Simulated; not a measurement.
C$_{11}$H$_{14}$Zr

```xyz
26

Zr    0.3204   -0.0919    0.0125
C     0.5114    0.2396    2.5144
C     0.1481   -1.1212    2.3183
C    -1.1501   -1.1428    1.7437
C    -1.5939    0.2055    1.5996
C    -0.5669    1.0574    2.0851
H     1.4631    0.5958    2.9128
H     0.7568   -1.9904    2.5639
H    -1.7158   -2.0362    1.4740
H    -2.5636    0.5247    1.2145
H    -0.5915    2.1475    2.1032
C     0.6621   -0.1937   -2.4946
C    -0.3619    0.7630   -2.2738
C    -1.4775    0.0865   -1.7133
C    -1.1459   -1.2982   -1.6142
C     0.1738   -1.4718   -2.1056
H     1.6603    0.0157   -2.8838
H    -0.2955    1.8325   -2.4735
H    -2.4332    0.5393   -1.4456
H    -1.7998   -2.0873   -1.2401
H     0.7188   -2.4126   -2.1692
C     1.6549    1.7014   -0.0673
H     1.8230    2.2596   -1.0006
H     2.5094    0.9733    0.0198
H     1.7491    2.3897    0.7856
H     1.5446   -1.4852    0.1342
```

Geometry: r2SCAN-D4/def2-SVP; core potentials replace the inner electrons of Zr.

Theory: RKS PBE0-D4/def2-TZVP.

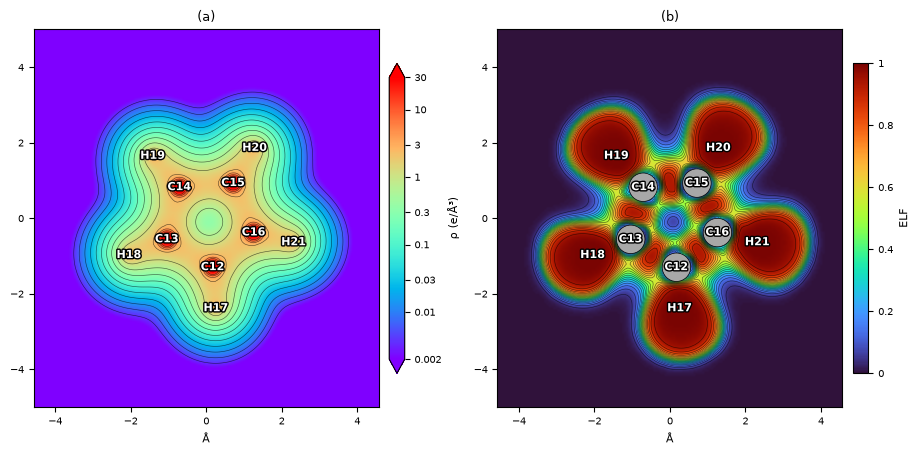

Figure 1. (a) electron density; (b) ELF on the plane of atoms C13, C12 and H17. Grey discs cover the atomic cores in the ELF map.

Describe what can be read from this map.

Answer.
- The section cuts through C and H sites.
- C–C (1.42 Å): ρ at the midpoint is about 2 e/Å³; the ELF peaks at about 0.95 between the atoms, as expected for a covalent bond.
- C–H (1.09 Å): ρ is about 2 e/Å³ halfway; the ELF climbs to about 1 towards the hydrogen, as it does in any bond to H; a covalent bond by its length.

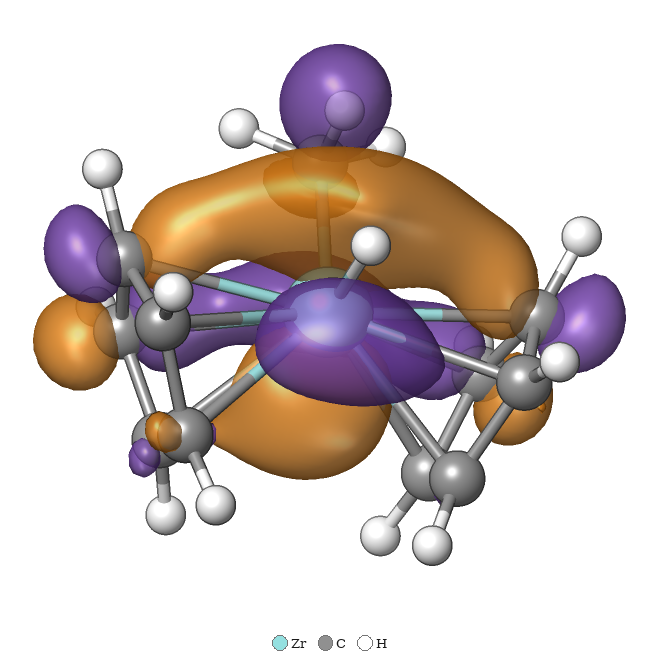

Figure 2. The LUMO at ±0.1 Å⁻³ᐟ² (orange and purple are the two phases), seen at a tilt.

What is the character of this orbital?

Answer. Its weight (Hirshfeld) is mainly on Zr1 (about 45 %) and C22 (about 5 %). Its energy is −1.04 eV.

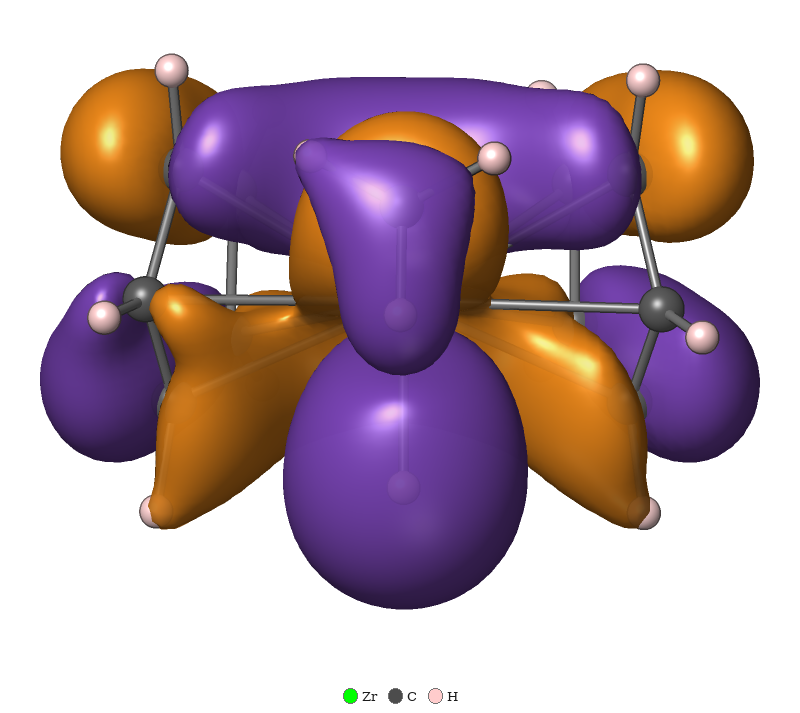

Figure 3. The HOMO−1 at ±0.06 Å⁻³ᐟ² (orange and purple are the two phases), seen from one side.

Describe this orbital and give its energy.

Answer. It lies mainly on Zr1 (about 25 %), H26 (about 15 %), C22 (about 5 %) and C5 (about 5 %). Its energy is −7.00 eV.

Run time: the PBE0-D4/def2-TZVP single point behind this (26 atoms in its input) took 28 s of wall time on 4 threads of Arm Neoverse V2. The command was `dft run in.yaml --threads 4 --pin off --events-out ev --progress --plain --max-ram 6963MiB`. The host was shared, and the program was a development build.
